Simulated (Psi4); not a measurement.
## Molecular dynamics of C2H6Si (part 1 of 2)

C2H6Si, computed with PBE0/def2-SVP, RKS, dispersion D4 (Psi4 1.11).

The geometry comes from this level: PBE0-D4/def2-TZVP.

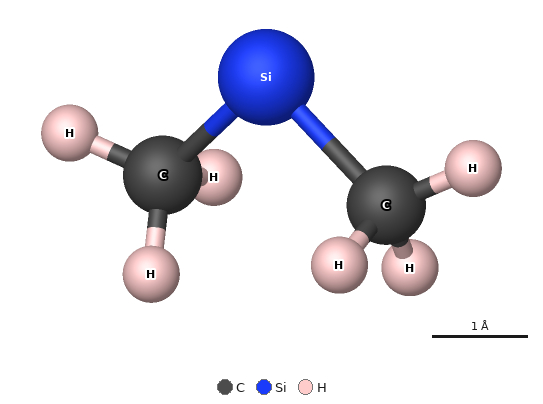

**Figure 1.** The structure as given in the input (ball-and-stick view, seen at a tilt).

Input file (c2h6si_ase.py)
```python
import numpy as np
from ase.calculators.psi4 import Psi4
from ase.io import read
from ase import units
from ase.md.velocitydistribution import MaxwellBoltzmannDistribution, Stationary
from ase.md.verlet import VelocityVerlet

atoms = read('c2h6si.xyz')
calc = Psi4(atoms=atoms, method='pbe0-d4', basis='def2-SVP', memory='1600MB', num_threads=1, charge=0, multiplicity=1, label='calc')
atoms.calc = calc

MaxwellBoltzmannDistribution(atoms, temperature_K=600.0, rng=np.random.default_rng(775))
Stationary(atoms)
dyn = VelocityVerlet(atoms, 0.25 * units.fs)
def show():
    ep, ek = atoms.get_potential_energy(), atoms.get_kinetic_energy()
    print(f'step {dyn.nsteps:3d}  Epot {ep:14.6f}  Ekin {ek:9.6f}  Etot {ep + ek:14.6f} eV  T {atoms.get_temperature():7.1f} K')
dyn.attach(show)
dyn.run(25)
```

File c2h6si.xyz
```
9
C2H6Si
C     -0.527400     1.047300    -0.805300
Si     0.896800    -0.199700    -0.912800
C      0.601900    -1.069400     0.746000
H     -1.430700     0.480400    -1.082200
H     -0.439700     1.875000    -1.511000
H     -0.703500     1.436700     0.202600
H     -0.455600    -1.193000     1.001000
H      1.117900    -2.026600     0.837300
H      1.028800    -0.397000     1.507100
```

Machine: 1 thread of Intel Xeon (Granite Rapids), 64 GiB of memory available, shared host.

Launch command:
```bash
python c2h6si_ase.py
```

What the program printed
```
gradient() will perform analytic gradient computation.

   => Loading Basis Set <=

    Name: DEF2-SVP
    Role: ORBITAL
    Keyword: BASIS

   => PBE0-D4(BJ,EEQ)ATM: Empirical Dispersion <=

        a1 =       0.400856
        a2 =       5.029288
       alp =      16.000000
        s6 =       1.000000
        s8 =       1.200655
        s9 =       1.000000
        ga =       3.000000
        gc =       2.000000
        wf =       6.000000

         ---------------------------------------------------------
                                   SCF
                              RKS Reference
                        1 Threads,   1525 MiB Core
         ---------------------------------------------------------

  ==> Geometry <==

    Molecular point group: c1
    Full point group: C1

    Geometry (in Angstrom), charge = 0, multiplicity = 1:

       Center              X                  Y                   Z               Mass
    ------------   -----------------  -----------------  -----------------  -----------------
         C           -0.953582360000     1.127920709105    -0.351049447393    12.000000000000
         SI           0.470588395143    -0.104651159755    -0.491160732034    27.976926534650
         C            0.158839972866    -0.969291225810     1.196251397519    12.000000000000
         H           -1.838798996200     0.493261399120    -0.579470236962     1.007825032230
         H           -0.936993730989     1.897286501323    -1.169961083238     1.007825032230
         H           -1.069271170856     1.630260945077     0.668773019895     1.007825032230
         H           -0.944297098244    -0.897083959471     1.391349104661     1.007825032230
         H            0.670005321371    -1.919462813697     1.294809559394     1.007825032230
         H            0.518821656291    -0.187950732635     1.965302305580     1.007825032230

  Running in c1 symmetry.

  Rotational constants: A =      0.54376  B =      0.24180  C =      0.17866 [cm^-1]
  Rotational constants: A =  16301.62472  B =   7249.00530  C =   5356.01068 [MHz]
  Nuclear repulsion =   97.273322209794188

  Charge       = 0
  Multiplicity = 1
  Electrons    = 32
  Nalpha       = 16
  Nbeta        = 16

  ==> Algorithm <==

  SCF Algorithm Type is DF.
  DIIS enabled.
  MOM disabled.
  Fractional occupation disabled.
  Guess Type is SAD.
  Energy threshold   = 1.00e-08
  Density threshold  = 1.00e-08
  Integral threshold = 1.00e-12

  ==> Primary Basis <==

  Basis Set: DEF2-SVP
    Blend: DEF2-SVP
    Number of shells: 38
    Number of basis functions: 76
    Number of Cartesian functions: 79
    Spherical Harmonics?: true
    Max angular momentum: 2

  ==> DFT Potential <==

   => LibXC <=

    Version 7.1.2

   => Composite Functional: PBE0-D4BJEEQATM <=

    PBE0-d4bjeeqatm Hyb-GGA Exchange-Correlation Functional

    Deriv               =              1
    GGA                 =           TRUE
    Meta                =          FALSE

    Exchange Hybrid     =           TRUE
    MP2 Hybrid          =          FALSE

   => Exchange Functionals <=

    0.7500   Perdew, Burke & Ernzerhof

   => Exact (HF) Exchange <=

    0.2500               HF

   => Correlation Functionals <=

    1.0000   Perdew, Burke & Ernzerhof

   => LibXC Density Thresholds  <==

    XC_HYB_GGA_XC_PBEH:  1.00E-15

   => Molecular Quadrature <=

    Radial Scheme          =       TREUTLER
    Pruning Scheme         =           NONE
    Nuclear Scheme         =       TREUTLER

    Blocking Scheme        =         OCTREE
    BS radius alpha        =              1
    Pruning alpha          =              1
    Radial Points          =             75
    Spherical Points       =            302
    Total Points           =         194226
    Total Blocks           =           1492
    Max Points             =            256
    Max Functions          =             76
    Weights Tolerance      =       1.00E-15

   => Loading Basis Set <=

    Name: (DEF2-SVP AUX)
    Role: JKFIT
    Keyword: DF_BASIS_SCF

  ==> Integral Setup <==

  DFHelper Memory: AOs need 0.019 GiB; user supplied 0.757 GiB.
  SCF_SUBTYPE=INCORE selected. In-core MEM_DF algorithm will be used.
  Using in-core AOs.

  ==> MemDFJK: Density-Fitted J/K Matrices <==

    J tasked:                   Yes
    K tasked:                   Yes
    wK tasked:                   No
    Memory [MiB]:               774
    Algorithm:                 Core
    Schwarz Cutoff:           1E-12
    Mask sparsity (%):       0.6233
    Fitting Condition:        1E-10

   => Auxiliary Basis Set <=

  Basis Set: (DEF2-SVP AUX)
    Blend: DEF2-UNIVERSAL-JKFIT
    Number of shells: 124
    Number of basis functions: 386
    Number of Cartesian functions: 453
    Spherical Harmonics?: true
    Max angular momentum: 4

  Cached 100.0% of DFT collocation blocks in 0.361 [GiB].

  Minimum eigenvalue in the overlap matrix is 1.0557670312E-02.
  Reciprocal condition number of the overlap matrix is 1.8699815812E-03.
    Using symmetric orthogonalization.

  ==> Pre-Iterations <==

  SCF Guess: Superposition of Atomic Densities via on-the-fly atomic UHF (no occupation information).

   -------------------------
    Irrep   Nso     Nmo
   -------------------------
     A         76      76
   -------------------------
    Total      76      76
   -------------------------

  ==> Iterations <==

                           Total Energy        Delta E     RMS |[F,P]|

   @DF-RKS iter SAD:  -368.22707308473645   -3.68227e+02   0.00000e+00
   @DF-RKS iter   1:  -368.53528211355717   -3.08209e-01   1.06063e-02 ADIIS/DIIS
   @DF-RKS iter   2:  -368.37957981269068    1.55702e-01   1.19308e-02 ADIIS/DIIS
   @DF-RKS iter   3:  -368.88557685355840   -5.05997e-01   5.89836e-04 ADIIS/DIIS
   @DF-RKS iter   4:  -368.88695802348980   -1.38117e-03   2.03916e-04 ADIIS/DIIS
   @DF-RKS iter   5:  -368.88713208587956   -1.74062e-04   4.46881e-05 DIIS
   @DF-RKS iter   6:  -368.88713749803873   -5.41216e-06   2.15310e-05 DIIS
   @DF-RKS iter   7:  -368.88713899316207   -1.49512e-06   3.28483e-06 DIIS
   @DF-RKS iter   8:  -368.88713902928396   -3.61219e-08   5.56175e-07 DIIS
   @DF-RKS iter   9:  -368.88713903058130   -1.29734e-09   8.78459e-08 DIIS
   @DF-RKS iter  10:  -368.88713903062137   -4.00746e-11   2.07921e-08 DIIS
   @DF-RKS iter  11:  -368.88713903062489   -3.52429e-12   9.74449e-09 DIIS
  Energy and wave function converged.

  ==> Post-Iterations <==

   Electrons on quadrature grid:
      Ntotal   =   32.0000344897 ; deviation = 3.449e-05

    Orbital Energies [Eh]
    ---------------------

    Doubly Occupied:

       1A    -66.235974     2A    -10.225234     3A    -10.223785
       4A     -5.326896     5A     -3.669139     6A     -3.661251
       7A     -3.658321     8A     -0.722790     9A     -0.683560
      10A     -0.456213    11A     -0.440227    12A     -0.421719
      13A     -0.402709    14A     -0.385766    15A     -0.307210
      16A     -0.217003

    Virtual:

      17A     -0.073315    18A      0.057379    19A      0.060433
      20A      0.114149    21A      0.120363    22A      0.128993
      23A      0.150762    24A      0.159802    25A      0.171926
      26A      0.226026    27A      0.356437    28A      0.393985
      29A      0.396756    30A      0.414815    31A      0.427739
      32A      0.454994    33A      0.528767    34A      0.552985
      35A      0.583964    36A      0.601322    37A      0.637725
      38A      0.650468    39A      0.677475    40A      0.678588
      41A      0.688873    42A      0.700776    43A      0.704371
      44A      0.708849    45A      0.730953    46A      0.840227
      47A      0.896281    48A      0.986433    49A      1.221778
      50A      1.236946    51A      1.293096    52A      1.317107
      53A      1.494445    54A      1.513438    55A      1.708591
      56A      1.728379    57A      1.759855    58A      1.772287
      59A      1.827403    60A      1.836517    61A      1.916508
      62A      1.937858    63A      1.962955    64A      2.039110
      65A      2.161824    66A      2.205139    67A      2.339984
      68A      2.378998    69A      2.411179    70A      2.435524
      71A      2.641457    72A      2.686188    73A      2.858281
      74A      2.888854    75A      2.936560    76A      2.960364

    Final Occupation by Irrep:
              A
    DOCC [    16 ]
    NA   [    16 ]
    NB   [    16 ]

  @DF-RKS Final Energy:  -368.88713903062489

   => Energetics <=

    Nuclear Repulsion Energy =             97.2733222097941876
    One-Electron Energy =                -700.1289762986494907
    Two-Electron Energy =                 259.4527449392495555
    DFT Exchange-Correlation Energy =     -25.4795336512040471
    Empirical Dispersion Energy =          -0.0046962298150512
    VV10 Nonlocal Energy =                  0.0000000000000000
    Total Energy =                       -368.8871390306248941

Computation Completed

Properties will be evaluated at   0.000000,   0.000000,   0.000000 [a0]

Properties computed using the SCF density matrix

 Multipole Moments:

 ------------------------------------------------------------------------------------
     Multipole            Electronic (a.u.)      Nuclear  (a.u.)        Total (a.u.)
 ------------------------------------------------------------------------------------

 L = 1.  Multiply by 2.5417464519 to convert [e a0] to [Debye]
 Dipole X            :          2.9911565           -3.3651313           -0.3739749
 Dipole Y            :         -0.8176601            0.9504793            0.1328192
 Dipole Z            :         -2.9609377            3.3368106            0.3758729
 Magnitude           :                                                    0.5466064

 ------------------------------------------------------------------------------------

	total time  =          4 seconds =       0.07 minutes

         ------------------------------------------------------------
                                   SCF GRAD
         ------------------------------------------------------------

  ==> Geometry <==

    Molecular point group: c1
    Full point group: C1

    Geometry (in Angstrom), charge = 0, multiplicity = 1:

       Center              X                  Y                   Z               Mass
    ------------   -----------------  -----------------  -----------------  -----------------
         C           -0.953582360000     1.127920709105    -0.351049447393    12.000000000000
         SI           0.470588395143    -0.104651159755    -0.491160732034    27.976926534650
         C            0.158839972866    -0.969291225810     1.196251397519    12.000000000000
         H           -1.838798996200     0.493261399120    -0.579470236962     1.007825032230
         H           -0.936993730989     1.897286501323    -1.169961083238     1.007825032230
         H           -1.069271170856     1.630260945077     0.668773019895     1.007825032230
         H           -0.944297098244    -0.897083959471     1.391349104661     1.007825032230
         H            0.670005321371    -1.919462813697     1.294809559394     1.007825032230
         H            0.518821656291    -0.187950732635     1.965302305580     1.007825032230

  Nuclear repulsion =   97.273322209794188

  ==> Basis Set <==

  Basis Set: DEF2-SVP
    Blend: DEF2-SVP
    Number of shells: 38
    Number of basis functions: 76
    Number of Cartesian functions: 79
    Spherical Harmonics?: true
    Max angular momentum: 2

  ==> DFJKGrad: Density-Fitted SCF Gradients <==

    Gradient:                    1
    J tasked:                  Yes
    K tasked:                  Yes
    wK tasked:                  No
    Integrals threads:           1
    Memory [MiB]:             1144
    Schwarz Cutoff:          1E-12
    Fitting Condition:       1E-10

   => Auxiliary Basis Set <=

  Basis Set: (DEF2-SVP AUX)
    Blend: DEF2-UNIVERSAL-JKFIT
    Number of shells: 124
    Number of basis functions: 386
    Number of Cartesian functions: 453
    Spherical Harmonics?: true
    Max angular momentum: 4

  ==> DFT Potential <==

   => LibXC <=

    Version 7.1.2

   => Composite Functional: PBE0-D4BJEEQATM <=

    PBE0-d4bjeeqatm Hyb-GGA Exchange-Correlation Functional

    Deriv               =              1
    GGA                 =           TRUE
    Meta                =          FALSE

    Exchange Hybrid     =           TRUE
    MP2 Hybrid          =          FALSE

   => Exchange Functionals <=

    0.7500   Perdew, Burke & Ernzerhof

   => Exact (HF) Exchange <=

    0.2500               HF

   => Correlation Functionals <=

    1.0000   Perdew, Burke & Ernzerhof

   => LibXC Density Thresholds  <==

    XC_HYB_GGA_XC_PBEH:  1.00E-15

   => Molecular Quadrature <=

    Radial Scheme          =       TREUTLER
    Pruning Scheme         =           NONE
    Nuclear Scheme         =       TREUTLER

    Blocking Scheme        =         OCTREE
    BS radius alpha        =              1
    Pruning alpha          =              1
    Radial Points          =             75
    Spherical Points       =            302
    Total Points           =         194226
    Total Blocks           =           1492
    Max Points             =            256
    Max Functions          =             76
    Weights Tolerance      =       1.00E-15

  -Total Gradient:
     Atom            X                  Y                   Z
    ------   -----------------  -----------------  -----------------
       1        0.002793772529    -0.020411517085    -0.000261560550
       2       -0.004237984183     0.005566254191    -0.003891885275
       3        0.009682561617    -0.047231231640    -0.006083841750
       4        0.001038926734    -0.002668945110    -0.005646200497
       5       -0.000531062980     0.006520340231    -0.012956629742
       6        0.001545526121     0.011269603869     0.021208002808
       7       -0.010817569275     0.016887751663     0.001051878641
       8        0.001978606782     0.009430744301    -0.008426173631
       9       -0.001432760759     0.020632206733     0.014995466064

	total time  =          1 seconds =       0.02 minutes
```

Standard output
```
step   0  Epot  -10038.131366  Ekin  0.407040  Etot  -10037.724326 eV  T   349.9 K
step   1  Epot  -10038.124681  Ekin  0.400391  Etot  -10037.724290 eV  T   344.2 K
step   2  Epot  -10038.110344  Ekin  0.386134  Etot  -10037.724211 eV  T   331.9 K
step   3  Epot  -10038.089579  Ekin  0.365484  Etot  -10037.724095 eV  T   314.2 K
step   4  Epot  -10038.064156  Ekin  0.340202  Etot  -10037.723954 eV  T   292.4 K
step   5  Epot  -10038.036226  Ekin  0.312424  Etot  -10037.723802 eV  T   268.6 K
step   6  Epot  -10038.008105  Ekin  0.284450  Etot  -10037.723654 eV  T   244.5 K
step   7  Epot  -10037.982039  Ekin  0.258513  Etot  -10037.723526 eV  T   222.2 K
step   8  Epot  -10037.959975  Ekin  0.236546  Etot  -10037.723429 eV  T   203.3 K
step   9  Epot  -10037.943363  Ekin  0.219989  Etot  -10037.723374 eV  T   189.1 K
step  10  Epot  -10037.933017  Ekin  0.209654  Etot  -10037.723364 eV  T   180.2 K
step  11  Epot  -10037.929066  Ekin  0.205670  Etot  -10037.723396 eV  T   176.8 K
step  12  Epot  -10037.930982  Ekin  0.207518  Etot  -10037.723464 eV  T   178.4 K
step  13  Epot  -10037.937689  Ekin  0.214133  Etot  -10037.723556 eV  T   184.1 K
step  14  Epot  -10037.947731  Ekin  0.224070  Etot  -10037.723661 eV  T   192.6 K
step  15  Epot  -10037.959455  Ekin  0.235688  Etot  -10037.723767 eV  T   202.6 K
step  16  Epot  -10037.971199  Ekin  0.247336  Etot  -10037.723863 eV  T   212.6 K
step  17  Epot  -10037.981446  Ekin  0.257504  Etot  -10037.723942 eV  T   221.3 K
step  18  Epot  -10037.988940  Ekin  0.264940  Etot  -10037.724001 eV  T   227.7 K
step  19  Epot  -10037.992754  Ekin  0.268717  Etot  -10037.724037 eV  T   231.0 K
step  20  Epot  -10037.992317  Ekin  0.268265  Etot  -10037.724051 eV  T   230.6 K
step  21  Epot  -10037.987418  Ekin  0.263373  Etot  -10037.724045 eV  T   226.4 K
step  22  Epot  -10037.978185  Ekin  0.254165  Etot  -10037.724019 eV  T   218.5 K
step  23  Epot  -10037.965062  Ekin  0.241085  Etot  -10037.723977 eV  T   207.2 K
step  24  Epot  -10037.948782  Ekin  0.224864  Etot  -10037.723918 eV  T   193.3 K
step  25  Epot  -10037.930340  Ekin  0.206494  Etot  -10037.723845 eV  T   177.5 K
```

Trajectory as extended XYZ (Å, eV, eV/Å), 24 of the 26 frames kept, from step=0 to step=25
```
9
Properties=species:S:1:pos:R:3:forces:R:3 step=0 energy=-10038.13145
C    -0.5274    1.0473   -0.8053    0.1158  -0.1027   0.0005
Si    0.8968   -0.1997   -0.9128    0.1658  -0.0360  -0.1698
C     0.6019   -1.0694    0.7460    0.0139   0.0703  -0.1380
H    -1.4307    0.4804   -1.0822   -0.2084  -0.1210  -0.0622
H    -0.4397    1.8750   -1.5110    0.0160   0.2375  -0.1996
H    -0.7035    1.4367    0.2026   -0.0615   0.1144   0.2691
H    -0.4556   -1.1930    1.0010   -0.2836  -0.0395   0.0846
H     1.1179   -2.0266    0.8373    0.1453  -0.2710   0.0352
H     1.0288   -0.3970    1.5071    0.0966   0.1480   0.1803
9
Properties=species:S:1:pos:R:3:forces:R:3 step=1 energy=-10038.12476
C    -0.5272    1.0471   -0.8041    0.1218  -0.3000  -0.1757
Si    0.8970   -0.1998   -0.9133    0.1642  -0.0490  -0.1620
C     0.6014   -1.0686    0.7471    0.0869  -0.2863  -0.3286
H    -1.4297    0.4767   -1.0806   -0.1817  -0.1047  -0.0369
H    -0.4428    1.8683   -1.5121    0.0319   0.3403  -0.2817
H    -0.6989    1.4377    0.1964   -0.1117   0.1982   0.4994
H    -0.4570   -1.1817    0.9991   -0.3084  -0.1004   0.0832
H     1.1226   -2.0334    0.8374   -0.0351   0.0065   0.0344
H     1.0207   -0.3971    1.5018    0.2320   0.2954   0.3679
```

The Psi4 run behind this (9 atoms in its input) needed 2 min on one thread of Intel Xeon 6975P-C (Granite Rapids). The machine was shared with other jobs, which can slow a run.
